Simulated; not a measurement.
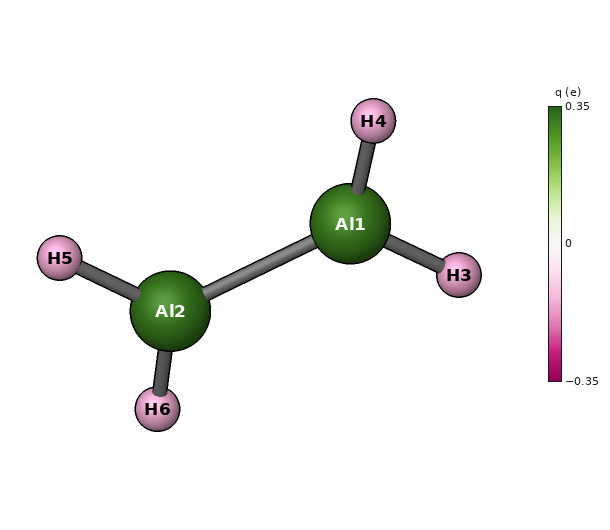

Atoms are coloured by their Mulliken charges. Geometry: atoms displaced at random (about 0.07 Å) from a stationary point of GFN2-xTB. Properties computed with RHF-CCSD(T), frozen core/def2-TZVPP.

Which atom carries the highest charge (most positive or least negative)?

Answer. Al2 (0.32 e).

And the lowest?

Answer. H3, H4, H5 (−0.16 e).

Give the Mulliken charges atom by atom.

```json
{"atom": "Al1", "value (e)": "0.31"}
{"atom": "Al2", "value (e)": "0.32"}
{"atom": "H3", "value (e)": "−0.16"}
{"atom": "H4", "value (e)": "−0.16"}
{"atom": "H5", "value (e)": "−0.16"}
{"atom": "H6", "value (e)": "−0.15"}
```

Mulliken values depend strongly on the basis set and can even reverse the polarity of a bond.

The CCSD(T)/def2-TZVPP run behind this (6 atoms in its input) needed 13 s of wall time on 4 threads (processor not recorded). The program was a development build.
